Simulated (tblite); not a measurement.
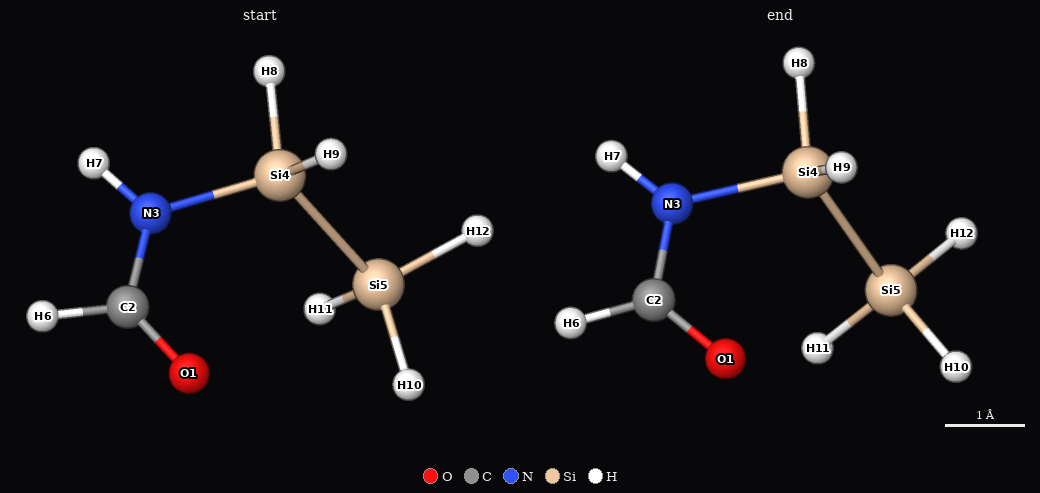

The structure of CH₇NOSi₂ before (left) and after (right) a relaxation, at one scale.

Style: ball-and-stick. Shown from a free direction.

Method: tblite, GFN2-xTB geometry optimisation, dihedral held, gas phase. 

**Summarise the run.**

The largest move after the best rigid fit is that of H11, 0.76 Å. By element the largest moves are H 0.76 Å, O 0.45 Å, C 0.27 Å, Si 0.19 Å, N 0.17 Å. Near-neighbour distances that change, for instance: O1–Si4 3.068 → 2.719 Å, C2–N3 1.363 → 1.331 Å, Si5–H11 1.499 → 1.468 Å, Si4–H9 1.496 → 1.465 Å. Among the angles between lasting bonds that change: Si4–N3–H7 116.7° → 127.2°, C2–N3–Si4 121.6° → 113.0°, N3–Si4–Si5 117.1° → 108.8°. Among other motions, groups turn about Si4–Si5 by about 35°. Over 94 geometry steps the energy falls by 4.69 kcal/mol.
